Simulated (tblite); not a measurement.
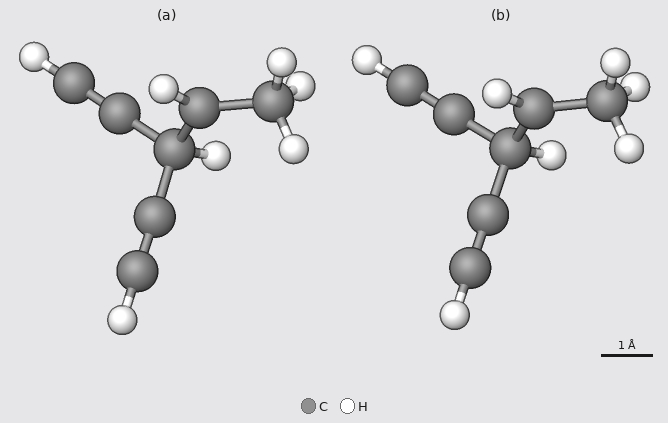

The structure of C7H7 (multiplicity 2) before (left) and after (right) a relaxation, at one scale.

Style: ball-and-stick. Shown from a free direction.

Method: GFN2-xTB geometry optimisation, gas phase in tblite. 

Describe what moved and what it gained.

The energy falls by 6.38 kJ/mol in 33 geometry steps. The atom that moves furthest after the best rigid fit is an H atom (0.11 Å). By element the largest moves are H 0.11 Å, C 0.07 Å. Near-neighbour distances that change, for instance: C–H 1.074 → 1.049 Å, C–H 1.106 → 1.087 Å, C–C 1.210 → 1.196 Å, C–C 1.477 → 1.464 Å. Bond angles that change, for instance: C–C–C 113.6° → 109.2°, H–C–H 109.4° → 106.5°, C–C–C 178.5° → 176.2°.

Run time: the GFN2-xTB geometry optimisation behind this (14 atoms in its input) took 0.12 s of wall time on one thread of Arm Neoverse V2, with a peak memory of 0.18 GiB. The host was shared with other jobs, which can slow a run.
